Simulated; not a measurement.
# Relaxation around Be on the Zn site in ZnO

Be on the Zn site in ZnO, a crystal with space group P6₃mc: neutral, in a supercell of 72 atoms whose total spin moment was set to 2 μB. The atoms were relaxed with PBE.

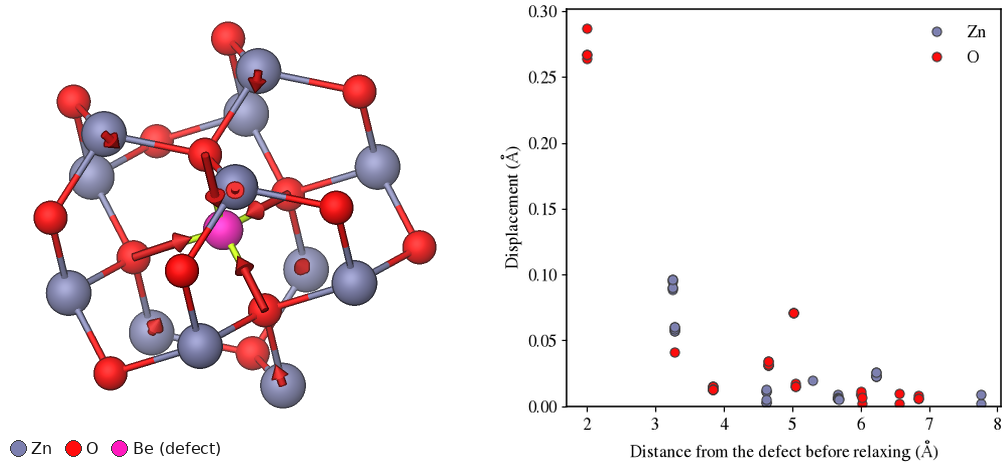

Left: the surroundings of the defect before relaxing, with arrows 5 times as long as the displacements. Right: how far each other atom moves.

The nearest neighbours of the Be atom are four O. Their distance from it shrinks from 2.00 to 1.73 Å on average. The largest displacement of another atom is 0.29 Å; beyond 4.9 Å, half the shortest distance between a defect and its periodic image, no atom moves by more than 0.08 Å.

The run (relaxation of atoms, PBE, spin-polarised, BeZn35O36, 72 atoms, k-mesh 1×1×1, cutoff 420 eV) took 100 s on 4 threads of Arm Neoverse V2, shared host.
